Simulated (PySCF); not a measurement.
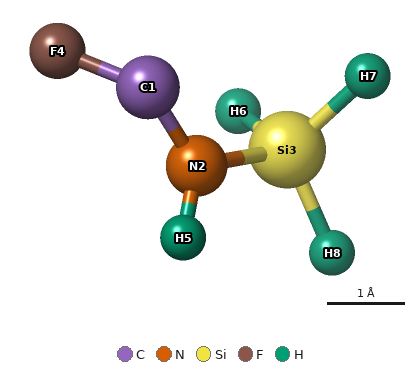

Fig. 1: The structure as given in the input (ball-and-stick view, seen at a tilt; atoms are numbered from 1 in the order of the input).

## EPR calculation, with input and output: CH4FNSi

System: CH4FNSi, multiplicity 3, SMILES F[C]N[SiH3].
Method: UKS B3LYP, IGLO-III on C F N Si, pcH-1 on H, non-relativistic, mean-field spin-orbit, GIAO (PySCF 2.14.0).

## Input
```
{"job": {"kind": "epr"}, "charge": 0, "multiplicity": 3}
C     -1.587528     0.085428     0.725678
N     -0.630736    -0.497851    -0.029903
Si     1.041965     0.069906    -0.099117
F     -2.419120     1.032236     0.296614
H     -0.885076    -1.347935    -0.538743
H      1.136242     1.397827    -0.773836
H      1.601614     0.186564     1.277350
H      1.788824    -0.954829    -0.885996
```

The first line tells a small driver script what to run in PySCF; the rest is the geometry in Å.

Hardware: 1 CPU thread, shared host.

Launched with:
```bash
OMP_NUM_THREADS=1 python <driver script> task.json out
```

## What the program printed
```
UKS, coarse grid
  cycle   1  E = -484.54440378  |g| = 3.53e-01
  cycle   2  E = -484.49581483  |g| = 5.50e-01
  cycle   3  E = -484.58742446  |g| = 6.98e-02
  cycle   4  E = -484.58896862  |g| = 2.87e-02
  cycle   5  E = -484.58926211  |g| = 1.42e-02
  cycle   6  E = -484.58937030  |g| = 4.52e-03
  cycle   7  E = -484.58938345  |g| = 1.52e-03
  cycle   8  E = -484.58938551  |g| = 5.61e-04
UKS, final grid
  cycle   1  E = -484.58940405  |g| = 5.71e-04
  cycle   2  E = -484.58940394  |g| = 8.00e-04
  cycle   3  E = -484.58940424  |g| = 1.07e-04
  cycle   4  E = -484.58940424  |g| = 4.07e-05
  cycle   5  E = -484.58940425  |g| = 1.08e-05
E = -484.58940425 Eh   <S^2> = 2.0052 (exact 2.0000)
g shifts (ppm)      1          2          3
  rmc          -211       -211       -211
  gc             39        -15         17
  oz_so        -129        611       1045
  total        -301        386        852
hyperfine (MHz)  atom isotope    a_iso     a_fc   dipolar eigenvalues
    0   13C     452.60     452.69    -69.31      1.68     67.63
    1   14N      18.97      18.97     -4.78     -4.22      9.00
    2  29Si     -42.63     -42.67     -5.79      2.64      3.15
    3   19F     384.40     384.13   -228.23    109.05    119.18
    4    1H      77.34      77.33     -7.88     -4.83     12.72
    5    1H       6.97       6.97     -1.97     -1.55      3.52
    6    1H       0.34       0.34     -2.44     -1.90      4.34
    7    1H       6.66       6.66     -1.66     -1.41      3.07
zero-field splitting (cm-1)  D = 1.0728  E = 0.1377  (spin-spin 0.5257, spin-orbit 0.5874)
```

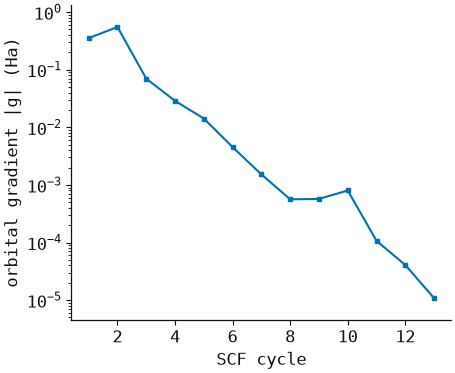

Fig. 2: Convergence of the self-consistent field: orbital gradient |g| against the SCF cycle. All cycles printed in the log are drawn one after another.

## Key numbers

- outcome: converged
- total energy: −484.589404 hartree
- ⟨S²⟩: 2.005
- isotropic g: 2.0026
- wall time: 50 s
- peak memory: 0.56 GiB

Hardware: one thread of Arm Neoverse N1. The machine was shared with other jobs.
